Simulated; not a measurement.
# Structural relaxation of random alloy of the zinc-blende GaP-GaAs line, x = 0.75 (64 atoms)

Wanted: the relaxed structure of random alloy of the zinc-blende GaP-GaAs line, x = 0.75 (64 atoms) and its electronic structure.

Program: an electronic-structure code. Level of theory: Kohn-Sham DFT, PBE, PAW (set soft_2), plane waves. Results are calculated unless marked as measured.

### 1. The starting structure

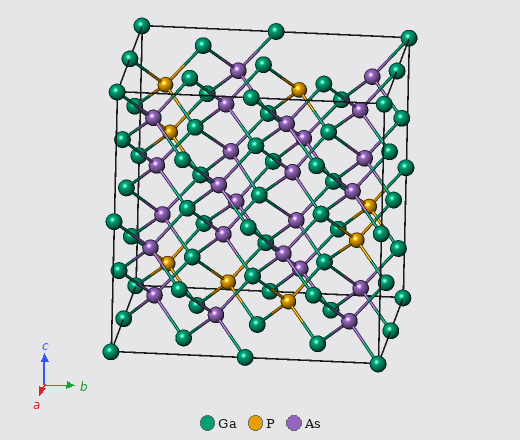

The starting structure, seen slightly off an axis (gallium teal, phosphorus orange, arsenic purple). Bonds to atoms that aren't drawn are left out. Some periodic images of atoms are drawn too.

The cell holds 64 atoms: 32 Ga, 8 P and 24 As. Cell: a = 11.380 Å, b = 11.380 Å, c = 11.380 Å, α = 90.0°, β = 90.0°, γ = 90.0°. It derives from GaP (zinc-blende GaP-GaAs) and GaAs, repeated 2×2×2. Zinc-blende GaP-GaAs: 64 atoms, 24 of 32 P sites given to As at random, cell and internal coordinates interpolated linearly between the end members (Vegard's rule); not relaxed, displaced by a Gaussian of 0.02 Å. Lattice constants are starting values near those of PBE.

What the set-up can't give: The host structure and its lattice constant were typed by rule, without a check against the phase diagram. Only the Γ point is sampled in the main run, in a cell whose shortest periodic width is 11 Å.

### 2. Single point at the start

A single point comes first, to see the forces before anything moves.

Contents of input.yaml:

```yaml
crystal:
  lattice:
    - [11.38, 0.0, 0.0]
    - [0.0, 11.38, 0.0]
    - [0.0, 0.0, 11.38]
  atoms:
    - { symbol: Ga, position: [0.00285, 0.99892, 0.99907] }
    - { symbol: P, position: [0.12311, 0.12652, 0.12096] }
    - { symbol: Ga, position: [0.00307, 0.24866, 0.25056] }
    - { symbol: As, position: [0.12456, 0.37757, 0.37138] }
    - { symbol: Ga, position: [0.24943, 0.99933, 0.25199] }
    - { symbol: As, position: [0.37307, 0.1247, 0.37346] }
    - { symbol: Ga, position: [0.25007, 0.25102, 0.99807] }
    - { symbol: P, position: [0.37701, 0.37658, 0.12588] }
    - { symbol: Ga, position: [0.00158, 0.9988, 0.49978] }
    - { symbol: P, position: [0.12336, 0.12453, 0.62593] }
    - { symbol: Ga, position: [0.99878, 0.2493, 0.74879] }
    - { symbol: As, position: [0.12351, 0.37382, 0.87498] }
    - { symbol: Ga, position: [0.24804, 0.00041, 0.75292] }
    - { symbol: P, position: [0.3763, 0.12466, 0.87344] }
    - { symbol: Ga, position: [0.24869, 0.25297, 0.50009] }
    - { symbol: As, position: [0.37388, 0.37534, 0.62869] }
    - { symbol: Ga, position: [0.00021, 0.50108, 0.00053] }
    - { symbol: As, position: [0.12438, 0.62299, 0.12439] }
    - { symbol: Ga, position: [0.99963, 0.75103, 0.25147] }
    - { symbol: P, position: [0.12664, 0.8755, 0.37656] }
    - { symbol: Ga, position: [0.24867, 0.5022, 0.2509] }
    - { symbol: As, position: [0.37448, 0.62586, 0.37487] }
    - { symbol: Ga, position: [0.25199, 0.75267, 0.00384] }
    - { symbol: As, position: [0.37255, 0.87246, 0.12411] }
    - { symbol: Ga, position: [0.00028, 0.50154, 0.50055] }
    - { symbol: As, position: [0.12145, 0.62446, 0.62646] }
    - { symbol: Ga, position: [0.0004, 0.75134, 0.74961] }
    - { symbol: As, position: [0.12465, 0.87533, 0.87572] }
    - { symbol: Ga, position: [0.25035, 0.50021, 0.74882] }
    - { symbol: P, position: [0.37566, 0.62521, 0.87699] }
    - { symbol: Ga, position: [0.25211, 0.75033, 0.49934] }
    - { symbol: As, position: [0.37388, 0.87574, 0.62514] }
    - { symbol: Ga, position: [0.4994, 8.0e-05, 0.99891] }
    - { symbol: As, position: [0.62623, 0.12421, 0.12715] }
    - { symbol: Ga, position: [0.50071, 0.25104, 0.24808] }
    - { symbol: As, position: [0.6253, 0.3763, 0.37332] }
    - { symbol: Ga, position: [0.74953, 6.0e-05, 0.24759] }
    - { symbol: As, position: [0.87555, 0.12649, 0.37349] }
    - { symbol: Ga, position: [0.75062, 0.24769, 0.99993] }
    - { symbol: As, position: [0.87216, 0.37697, 0.12572] }
    - { symbol: Ga, position: [0.49996, 0.99864, 0.50224] }
    - { symbol: As, position: [0.62846, 0.12173, 0.62717] }
    - { symbol: Ga, position: [0.50286, 0.25059, 0.74789] }
    - { symbol: As, position: [0.62652, 0.37468, 0.87394] }
    - { symbol: Ga, position: [0.74784, 0.00097, 0.75139] }
    - { symbol: As, position: [0.8739, 0.12591, 0.87299] }
    - { symbol: Ga, position: [0.75141, 0.25008, 0.49967] }
    - { symbol: As, position: [0.87482, 0.37653, 0.62632] }
    - { symbol: Ga, position: [0.50093, 0.50024, 0.00014] }
    - { symbol: P, position: [0.62609, 0.62541, 0.1262] }
    - { symbol: Ga, position: [0.49945, 0.74572, 0.25183] }
    - { symbol: P, position: [0.62884, 0.87578, 0.37482] }
    - { symbol: Ga, position: [0.74976, 0.49979, 0.25003] }
    - { symbol: As, position: [0.87303, 0.62409, 0.37325] }
    - { symbol: Ga, position: [0.75044, 0.74948, 0.00087] }
    - { symbol: As, position: [0.87469, 0.87673, 0.12538] }
    - { symbol: Ga, position: [0.50385, 0.49667, 0.49886] }
    - { symbol: As, position: [0.62658, 0.62944, 0.62456] }
    - { symbol: Ga, position: [0.50008, 0.7496, 0.75234] }
    - { symbol: As, position: [0.6245, 0.8762, 0.87444] }
    - { symbol: Ga, position: [0.74776, 0.50055, 0.75088] }
    - { symbol: As, position: [0.87727, 0.62481, 0.87392] }
    - { symbol: Ga, position: [0.75099, 0.75042, 0.50049] }
    - { symbol: As, position: [0.87487, 0.87704, 0.62565] }
kpoints:
  mp_grid: { grid: [1, 1, 1] }
hamiltonian:
  xc: pbe
scf:
  occupations: { method: fermi_dirac, width: 0.025 }
output:
  forces: true
```

Run with:

```console
dft run input.yaml --threads 4 --pin off --max-ram 8192MiB --backend cpu --events-out ev --progress --plain --runs-dir out
```

Numbers of over 12 decimals in the logs are rounded to 6 here.

The log of the run:

```text
Engine: dft, aarch64-unknown-linux-gnu
Pseudopotentials: kind: paw
Pseudopotential: Ga, paw, valence charge 13, recommended cutoff 420 eV (normal), Ga.paw
Pseudopotential: P, paw, valence charge 5, recommended cutoff 420 eV (normal), P.paw
Pseudopotential: As, paw, valence charge 15, recommended cutoff 420 eV (normal), As.paw
[... 5 lines on functional and potentials left out ...]
Crystal: 64 atoms, lattice volume = 1473.760 Å³
Basis set: ecut = 420 eV, 28671 PW (Γ), exchange–correlation on 160×160×160 points (8 copies of the dense FFT grid, shifted against one another)
Bands: 472, of which v1, the nominal top of the filled ones, is band 408 counted from 1 (407 counted from 0)
Symmetry: 1 space group operations
Space group: P1 (ITA 1), of the structure as read, at distance tolerance 1.1e-4 Å
k-points: 1
[... 7 lines on functional and potentials left out ...]
Initial density: superposition of atomic densities (neutral atoms: chi_scale 0, normalization atom), corrected by the library's trained network
Initial wavefunctions: pseudopotential atomic-orbital guess
Functional: x = pbe(κ = 0.804, μ = 0.219515), c = pbe(β = 0.066725)
SCF iter   1: F=—  HF=-243666.108359 eV  |F-HF|=—  |Δ(HF+E_count)|=         —  Δρ=1.93e-3  dr2=3.68e-2  ethr=1.77e-3  ⟨swp⟩=7.0  Hψ=1830  notcnv=0  defer=6
preconditioner: auto → Resta (q_TF=auto, 2.472 Å⁻¹)  ε∞=3.9  [insulator: Δε(μ)=0.444 eV  Ē_g=13.750 eV  σ=0.025 eV  W_gap=1.00  n_scr=388 (ndim 8)  ℏωp=23.2 eV  f_vac=0.078  D(μ)=0.03/eV (n_scr^D=0)  ε∞_Penn≈3.9]
SCF iter   2: F=—  HF=-243666.064861 eV  |F-HF|=—  |Δ(HF+E_count)|=   4.35e-2  Δρ=7.71e-4  dr2=7.47e-3  ethr=4.51e-6  ⟨swp⟩=3.0  Hψ=959  notcnv=0  defer=59
SCF iter   3: F=—  HF=-243666.065754 eV  |F-HF|=—  |Δ(HF+E_count)|=   8.93e-4  Δρ=4.83e-4  dr2=1.71e-3  ethr=9.15e-7  ⟨swp⟩=2.0  Hψ=821  notcnv=0  defer=59
SCF iter   4: F=—  HF=-243666.064571 eV  |F-HF|=—  |Δ(HF+E_count)|=   1.18e-3  Δρ=1.52e-4  dr2=2.58e-4  ethr=2.10e-7  ⟨swp⟩=2.0  Hψ=700  notcnv=0  defer=59
SCF iter   5: F=—  HF=-243666.064716 eV  |F-HF|=—  |Δ(HF+E_count)|=   1.45e-4  Δρ=3.72e-5  dr2=2.35e-5  ethr=3.16e-8  ⟨swp⟩=2.0  Hψ=822  notcnv=0  defer=59
SCF iter   6: F=—  HF=-243666.064751 eV  |F-HF|=—  |Δ(HF+E_count)|=   3.51e-5  Δρ=2.67e-5  dr2=7.84e-6  ethr=2.89e-9  ⟨swp⟩=3.0  Hψ=824  notcnv=0  defer=59
SCF iter   7: F=—  HF=-243666.064758 eV  |F-HF|=—  |Δ(HF+E_count)|=   6.45e-6  Δρ=5.95e-6  dr2=6.27e-7  ethr=9.61e-10  ⟨swp⟩=2.0  Hψ=702  notcnv=0  defer=59
SCF iter   8: F=—  HF=-243666.064759 eV  |F-HF|=—  |Δ(HF+E_count)|=   1.21e-6  Δρ=2.45e-6  dr2=1.33e-7  ethr=7.68e-11  ⟨swp⟩=3.0  Hψ=854  notcnv=0  defer=59
SCF iter   9: F=-243666.064759 eV  HF=-243666.064759 eV  |F-HF|=4.95e-9  |Δ(HF+E_count)|=   1.65e-8  Δρ=1.01e-6  dr2=1.04e-8  ethr=1.23e-11  ⟨swp⟩=4.0  Hψ=1580  notcnv=0
SCF 1 converged in 9 iterations: F = -243666.064759 eV  dr2 = 1.04e-8
  greatest PAW one-centre occupation: 0.999 electrons in one spin orbital (limit 2), on the As atom at site 27 (counted from 0), in its partial waves of l = 2
SCF converged after 9 iterations
Free energy (F): -243666.064759 eV
Harris-Foulkes:  -243666.064759 eV  (|F-HF|=4.95e-9)
Internal energy: -243666.064566 eV  (E = F + TS)
E sigma→0 (E₀):  -243666.064662 eV
Entropy (-TS):   -0.000193 eV (-0.003 meV/atom)
Fermi energy:    7.635120 eV
--- Per-component energies (eV) ---
  E_band       = -8376.464750
  E_kinetic    = 6730.809607
  E_local      = -117757.614223  (includes V_loc(G=0)·N_el)
  E_nonlocal   = -2212.652094
  E_hartree    = 58400.499989
  E_xc         = -4584.875875
  E_vxc        = -4220.682715  (∫ρ·V_xc dr)
  E_paw        = -112281.161399  (= ΣΔE_a)
  E_vpaw       = -7717.305681  (= ΣTr[D̂ρ^β])
  E_aug_tail   = -0.003420  (compensation charges beyond the density's cutoff)
  E_ewald      = -71961.067151
  E_smearing   = -0.000193  (= −TS)
  E_closure    = -0.000000  (closes the sum)
  Σ components = -243666.064759   (vs F -243666.064759, Δ=0.00e0)
--- Forces (eV/Å), atoms counted from 1 ---
  atom   1  Ga    -0.14994731     0.57253874     0.29542547
  atom   2  P      0.34530779    -0.17076376     0.35045200
  atom   3  Ga    -0.05853401    -0.10985487    -0.66346968
  atom   4  As     0.04956362    -0.14675167     0.46323641
  atom   5  Ga    -0.75277138     0.03707576    -0.38180378
  atom   6  As     0.28479279     0.18336636     0.27832068
  atom   7  Ga     0.48661719    -0.33790680     0.39688923
  atom   8  P     -0.22440248    -0.04360936    -0.12351126
  atom   9  Ga     0.45131655     0.20126265    -0.01141990
  atom  10  P      0.16483672     0.09697257    -0.09939474
  atom  11  Ga     0.35062870    -0.26061411    -0.30764915
  atom  12  As     0.12816388     0.16848518    -0.10248190
  atom  13  Ga     0.14981643     0.70400720    -0.25737815
  atom  14  P     -0.04272394     0.15676921     0.09862233
[...]
atom  63  Ga    -0.13263218     0.48021608    -0.46573315
  atom  64  As     0.00925429    -0.08710601    -0.00871631
  max |Σ_I F_I| component: 1.99e-6 eV/Å
```

The job ended after 21 s (4 threads of Arm Neoverse V2, shared host; peak memory 2.1 GiB).

In the SCF lines HF is the Harris–Foulkes energy and dr2 the Hartree energy of the density residual, in eV; the loop may stop once dr2 is under the threshold and the program's other checks hold. Hψ counts applications of the Hamiltonian.

Read from the output:

* free energy: -243666.0648 eV
* free energy per atom: -3807.2823 eV/atom
* SCF cycles: 9
* r.m.s. force component: 0.3119 eV/Å
* longest force: 1.119 eV/Å
* Fermi energy: 7.635 eV

The r.m.s. force component of 0.31 eV/Å sets the starting point.

Length of the force by element:

| element | coordination | atoms | mean length of the force (eV/Å) | spread | least | most |
| --- | --- | --- | --- | --- | --- | --- |
| As | all | 24 | 0.424 | 0.178 | 0.088 | 0.897 |
| Ga | all | 32 | 0.594 | 0.227 | 0.0959 | 1.12 |
| P | all | 8 | 0.261 | 0.128 | 0.129 | 0.521 |

### 3. Cell and atoms relaxed

The cell is relaxed with the atoms, since the starting lattice needn't suit this functional.

input.yaml, as its differences from that of step 2:

```diff
@@ -15 +15,5 @@
   forces: true
+relax:
+  f_tol: 0.04
+  max_steps: 150
+  cell: {}
```

The log of the run:

```text
[...]
Crystal: 64 atoms, lattice volume = 1473.760 Å³
Basis set: ecut = 420 eV, 28671 PW (Γ), exchange–correlation on 160×160×160 points (8 copies of the dense FFT grid, shifted against one another)
Bands: 490, of which v1, the nominal top of the filled ones, is band 408 counted from 1 (407 counted from 0)
Symmetry: 1 space group operations
[...]
k-points: 1
[...]
SCF iter   1: F=—  HF=-243666.106284 eV  |F-HF|=—  |Δ(HF+E_count)|=         —  Δρ=1.93e-3  dr2=3.69e-2  ethr=1.77e-3  ⟨swp⟩=6.0  Hψ=1642  notcnv=0  defer=63
[...]
SCF iter   9: F=-243666.064759 eV  HF=-243666.064759 eV  |F-HF|=5.18e-9  |Δ(HF+E_count)|=   2.36e-8  Δρ=9.25e-7  dr2=8.74e-9  ethr=1.23e-11  ⟨swp⟩=4.0  Hψ=1533  notcnv=0
SCF 1 converged in 9 iterations: F = -243666.064759 eV  dr2 = 8.74e-9
[...]
relax step   1: F+E_penalty+E_count = -243666.06475906 eV  Δ(F+E_penalty+E_count) = +0.000e0 eV  max|allowed force component| = 8.300e-1 eV/Å  Δτ_max = 0.0000 Å  P = +0.095 GPa  Ω = 1473.760 Å³  (9 SCF iters, dr2 threshold 1.00e-7 eV, accepted)
[...]
relax step   2: F+E_penalty+E_count = -243666.89996912 eV  Δ(F+E_penalty+E_count) = -8.352e-1 eV  max|allowed force component| = 2.053e-1 eV/Å  Δτ_max = 0.1027 Å  P = -0.040 GPa  Ω = 1472.735 Å³  energy of the carried Pulay correction = +2.267e-4 eV  (7 SCF iters, dr2 threshold 6.40e-6 eV, accepted)
[...]
relax step   3: F+E_penalty+E_count = -243666.93808436 eV  Δ(F+E_penalty+E_count) = -3.812e-2 eV  max|allowed force component| = 1.217e-2 eV/Å  Δτ_max = 0.0356 Å  P = -0.003 GPa  Ω = 1471.803 Å³  energy of the carried Pulay correction = +4.328e-4 eV  (6 SCF iters, dr2 threshold 2.63e-6 eV, accepted)
[...]
relax step   4: F+E_penalty+E_count = -243666.93808596 eV  Δ(F+E_penalty+E_count) = -1.597e-6 eV  max|allowed force component| = 1.212e-2 eV/Å  Δτ_max = 0.0000 Å  P = -0.003 GPa  Ω = 1471.803 Å³  stress off target by 8.18e-3 GPa  SCF on the basis re-selected at this cell (its energy is not comparable with the rows above)  (6 SCF iters)
basis re-selected at this cell: Δ(F+E_penalty+E_count) = -1.597e-6 eV, ΔP = -0.000 GPa vs the last step (what re-selecting the basis moved, of the pressure what is left beyond the Pulay correction that the steps carried, after the strain that the cell walked since its last selection, [...]
SCF converged after 6 iterations
Free energy (F): -243666.938086 eV
[...]
Internal energy: -243666.937919 eV  (E = F + TS)
E sigma→0 (E₀):  -243666.938002 eV
Entropy (-TS):   -0.000167 eV (-0.003 meV/atom)
Fermi energy:    7.656522 eV
[...]
--- Forces (eV/Å), atoms counted from 1 ---
  atom   1  Ga    -0.00239571    -0.00339159    -0.00157609
  atom   2  P     -0.00216906     0.00446598     0.00490359
  atom   3  Ga     0.00284524    -0.00204961     0.00039828
  atom   4  As    -0.00230750     0.00235400     0.00080544
  atom   5  Ga     0.00128676     0.00705728     0.00176337
  atom   6  As    -0.00180051    -0.00362904     0.00249129
  atom   7  Ga     0.00614898    -0.00490060     0.00157164
  atom   8  P      0.00189005     0.00424805     0.00445611
  atom   9  Ga     0.00281658     0.00254568    -0.01212151
  atom  10  P      0.00796818    -0.00081796    -0.00070746
  atom  11  Ga     0.00258712    -0.00414641    -0.00203028
  atom  12  As    -0.00424874     0.00539888    -0.00101199
  atom  13  Ga    -0.00350753    -0.00126349    -0.00357393
  atom  14  P      0.00082083     0.00738328     0.00137273
[...]
atom  63  Ga    -0.00572156     0.00703692    -0.01102680
  atom  64  As    -0.00003595    -0.00237782    -0.00070339
  max |Σ_I F_I| component: 6.41e-7 eV/Å
--- Stress (GPa, compression-positive) ---
        0.003313      -0.000515       0.005154
       -0.000515      -0.007548       0.000422
        0.005154       0.000422      -0.005168
  P = ⅓ Tr σ = -0.0031 GPa (-0.031 kbar)
--- Relaxed structure (3 steps of the walk, 3 accepted, 1 SCFs on fresh bases) ---
  F+E_penalty+E_count = -243666.93808596 eV   max|allowed force component| = 1.212e-2 eV/Å   (the final SCF, on the basis selected at the relaxed cell)
  cell:  # Å, volume = 1471.8029 Å³
    - [11.374748, -7.880442007821703e-5, -0.000752994]
    - [-7.880442007821703e-5, 11.375848, -9.09020351729118e-5]
    - [-0.000752994, -9.09020351729118e-5, 11.374285]
  atoms:
    - { symbol: Ga, position: [0.00390993, 1.003067, 1.003833] }
    - { symbol: P, position: [0.127561, 0.125002, 0.125032] }
    - { symbol: Ga, position: [0.00335454, 0.246526, 0.246378] }
    - { symbol: As, position: [0.126454, 0.373189, 0.373849] }
[...]
- { symbol: As, position: [0.876194, 0.876230, 0.623122] }
```

It took 80 s on 4 threads; peak memory 2.2 GiB; 5.2 min of CPU time.

Relaxation path:

| step | energy less that of the first step (eV) | largest force component (eV/Å) | pressure (GPa) | volume (Å³) |
| --- | --- | --- | --- | --- |
| 1 | 0.0000 | 0.8300 | 0.09 | 1473.76 |
| 2 | -0.8352 | 0.2053 | -0.04 | 1472.73 |
| 3 | -0.8733 | 0.0122 | 0.00 | 1471.80 |
| 4* | -0.8733 | 0.0121 | 0.00 | 1471.80 |

Relaxation steps marked * repeat the geometry before them on a plane-wave basis chosen anew for their cell, so energy and pressure can jump there.

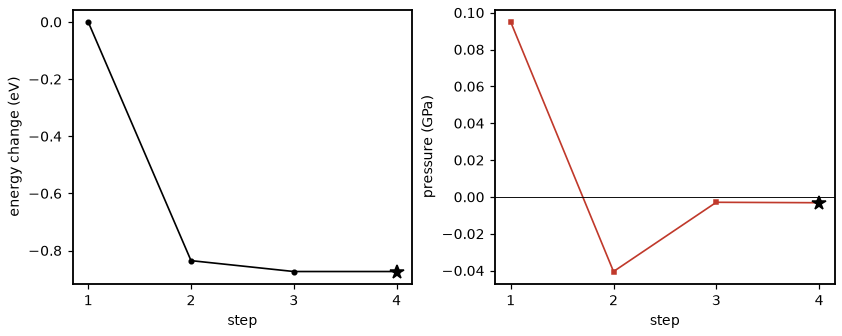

Energy and pressure along the relaxation. Stars mark steps on a basis chosen anew.

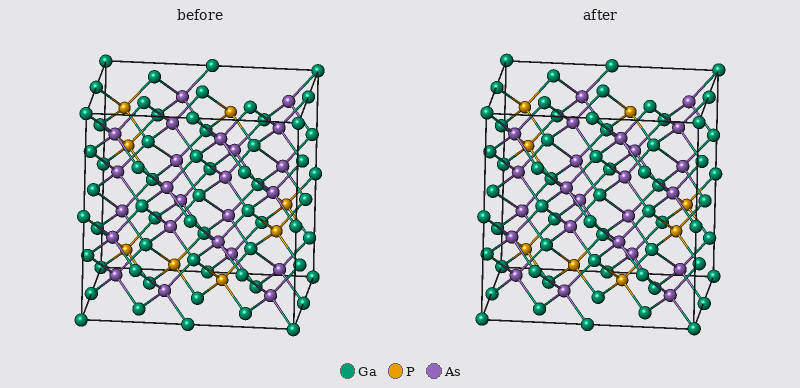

The structure before and after the relaxation, drawn at the same scale. Bonds to atoms that aren't drawn are left out.

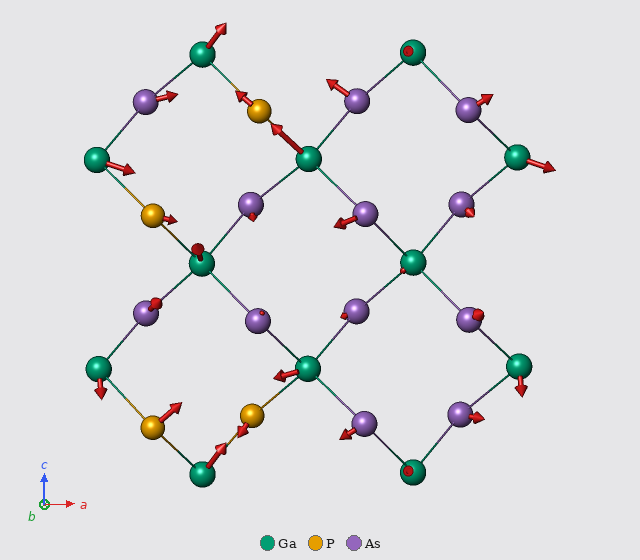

Displacements in the relaxation, exaggerated, measured against the changing cell; the longest in the cell stands for 0.11 Å. Drawn is a slice 5 Å thick, seen along the normal of the ac plane.

| cell as run | before | after | change |
| --- | --- | --- | --- |
| a (Å) | 11.380 | 11.375 | -0.0 % |
| b (Å) | 11.380 | 11.376 | -0.0 % |
| c (Å) | 11.380 | 11.374 | -0.1 % |
| volume (Å³/atom) | 23.03 | 23.00 | -0.1 % |

The atoms that moved most (Å, as changes of fractional coordinates times the final cell):

| atom | dx | dy | dz | length |
| --- | --- | --- | --- | --- |
| Ga43 | -0.076 | -0.040 | 0.072 | 0.112 |
| Ga21 | 0.061 | -0.064 | -0.049 | 0.102 |
| Ga51 | 0.074 | 0.060 | -0.028 | 0.099 |
| Ga23 | 0.024 | -0.054 | -0.074 | 0.095 |
| Ga13 | 0.030 | 0.076 | -0.031 | 0.087 |
| Ga7 | 0.040 | -0.042 | 0.061 | 0.084 |
| Ga15 | -0.015 | -0.070 | 0.040 | 0.082 |
| Ga41 | 0.029 | -0.026 | -0.072 | 0.082 |

The relaxation changed the energy by -13.6 meV/atom, and atoms moved by 0.058 Å r.m.s., 0.11 Å at most.

[end of part 1 of 3]

[Logs are printed without paths, hosts, clocks, repeated set-up lines and the standing remarks that a program may print on its own settings, such as how far it seeks lower states.]

[Hosts, paths, dates, database ids (printed as entryN), source tags and the programs' standing remarks are cut or masked in the printed files.]
